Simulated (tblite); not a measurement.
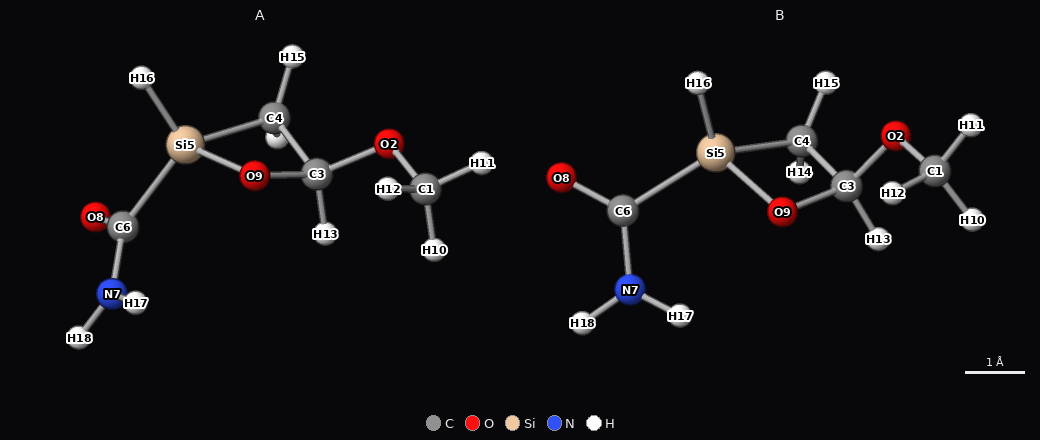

Two geometries of C₄H₉NO₃Si, drawn at one scale. One is the start of a relaxation, the other its converged end. The picture is a ball-and-stick view, seen at a tilt.

The calculation used tblite, GFN2-xTB geometry optimisation, gas phase. 

Q: Which geometry has the lower energy?

A: Structure B is the relaxed one. The largest move after the best rigid fit is that of O8, 1.65 Å. Largest moves by element: O 1.65 Å, H 1.11 Å, C 0.56 Å, N 0.41 Å, Si 0.24 Å. Near-neighbour distances that change, for instance: C4–Si5 1.853 → 1.909 Å, O2–C3 1.425 → 1.377 Å, C3–C4 1.571 → 1.528 Å, Si5–H16 1.490 → 1.458 Å. Bond angles that change, for instance: C4–Si5–C6 116.5° → 122.4°, O9–Si5–H16 109.8° → 114.3°, Si5–C6–O8 117.4° → 121.4°. Among other motions, torsion angles change about Si5–C6 by about 45°, C3–O9 by about 35°, C3–C4 by about 30°. The energy falls by 11.1 kcal/mol in 130 geometry steps. Cost: 3.2 s on 1 thread of Intel(R) Xeon(R) Processor @ 2.50GHz, on a shared host.
